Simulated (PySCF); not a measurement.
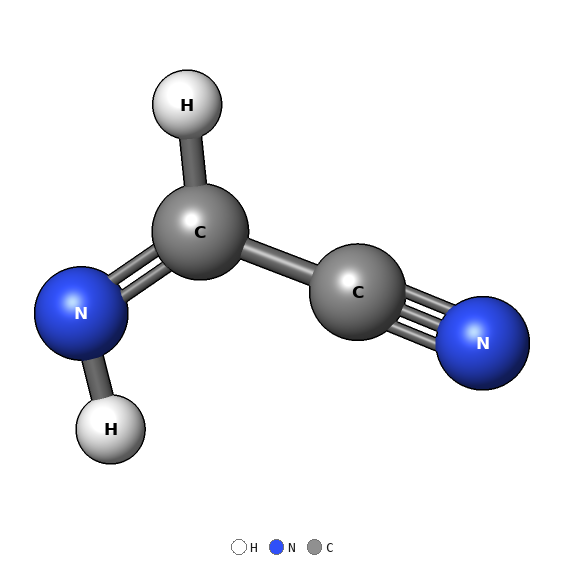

Rendered structure (ball-and-stick style). Double and triple bonds are drawn as two and three sticks.

Computed geometry: PBE0-D3(BJ)/def2-SVP optimisation. No frequency run is at hand to confirm it as a minimum.

Count the atoms of each element.

Answer. C₂H₂N₂, 6 atoms: 2 carbon, 2 hydrogen and 2 nitrogen.

How many sets of symmetry-equivalent atoms are there?

Answer. 6: 1 H, 1 N, 1 C, 1 C, 1 N, 1 H.

Name functional groups in it.

Answer. Among them: nitrile, imine.

What is its SMILES?

Answer. [H]/N=C\C#N

The parts below concern this one geometry. Atoms keep their numbers from picture to picture.

### Shape

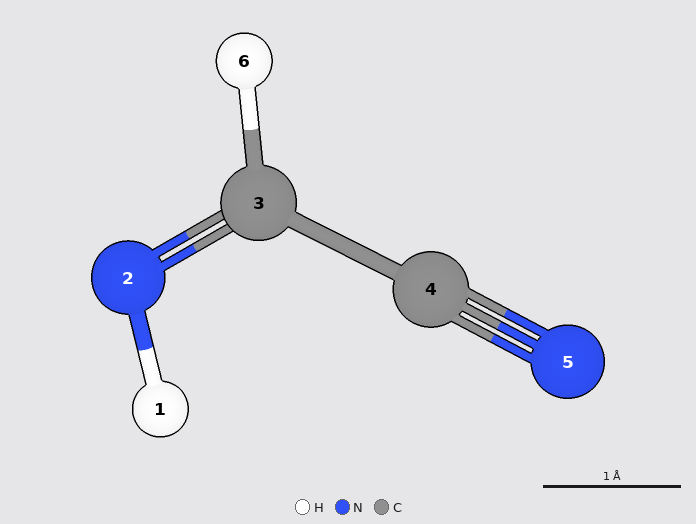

Numbered structure. No frequency run is at hand to confirm it as a minimum.

Which atoms are bonded, and how long are the bonds?

| bond | length (Å) | order |
| --- | --- | --- |
| H1–N2 | 1.026 | single |
| N2–C3 | 1.268 | double |
| C3–C4 | 1.448 | single |
| C3–H6 | 1.101 | single |
| C4–N5 | 1.159 | triple |

### Dipole moment

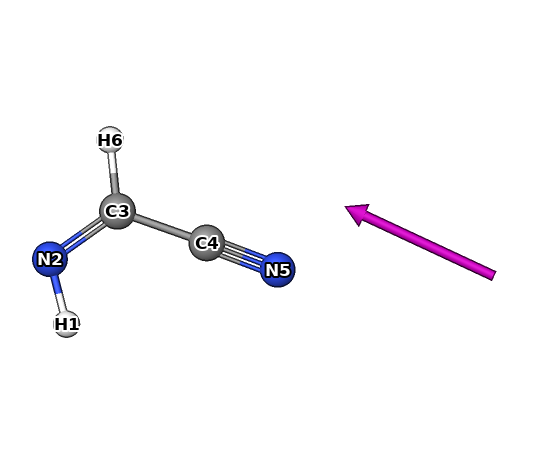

The arrow beside the molecule shows the direction of the dipole moment, from the negative to the positive end (its length means nothing). No frequency run is at hand to confirm it as a minimum. Level of theory: PBE0/pcSseg-1 in dichloromethane (IEF-PCM) (PySCF 2.14.0).

Estimate the dipole moment.

Answer. 1.72 D; it points from the side of N5 to the side of N2, H6 (the outermost atoms at the two ends).

### Charges

The questions are on ESP-fitted charges. No frequency run is at hand to confirm it as a minimum. Method: PBE0/pcSseg-1 in benzene (IEF-PCM) (PySCF 2.14.0).

Which atom carries the highest charge (most positive or least negative)?

Answer. H1 (0.41 e).

And the lowest?

Answer. N2 (−0.68 e).

Give the ESP-fitted charges atom by atom.

```
atom  value (e)
  H1       0.41
  N2      −0.68
  C3       0.35
  C4       0.23
  N5      −0.40
  H6       0.09
```

### NMR shielding

The questions are on isotropic NMR shieldings of the C atoms. No frequency run is at hand to confirm it as a minimum. Method: GIAO PBE0/pcSseg-1 NMR shielding, non-relativistic, IEF-PCM dichloromethane (PySCF 2.14.0).

List the isotropic NMR shieldings of the C atoms.

```
atom  σ (ppm)
  C3     32.0
  C4     65.2
```

### Excitation

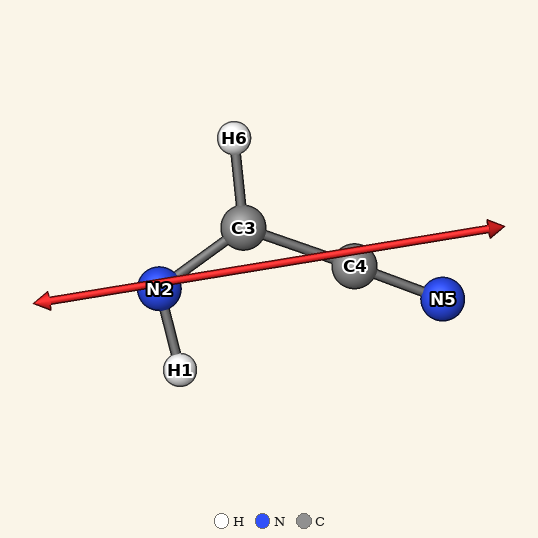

The double arrow shows the direction of the transition dipole to excited singlet state 3 (its length means nothing). No frequency run is at hand to confirm it as a minimum. Level of theory: TDDFT ωB97X-D/def2-SVPD, vertical, gas phase, core orbitals frozen in the response (PySCF 2.14.0).

How is the transition polarised?

Answer. In the molecular plane, close to the long direction N2···N5.

Give its energy, strength and character.

Answer. 6.70 eV (185 nm), oscillator strength 0.14, mainly HOMO−1 → LUMO (weight 0.78); transition dipole 2.36 D.

Wall time of the runs with 6 atoms in the input: PBE0/pcSseg-1 NMR shielding (2 runs), 2.9 to 4 s each; TDDFT wB97X-D/def2-SVPD, 5.4 s; PBE0-D3(BJ)/def2-SVP geometry optimisation, 6.3 s. They ran on one thread (processor not recorded). This isn't a like-for-like benchmark.
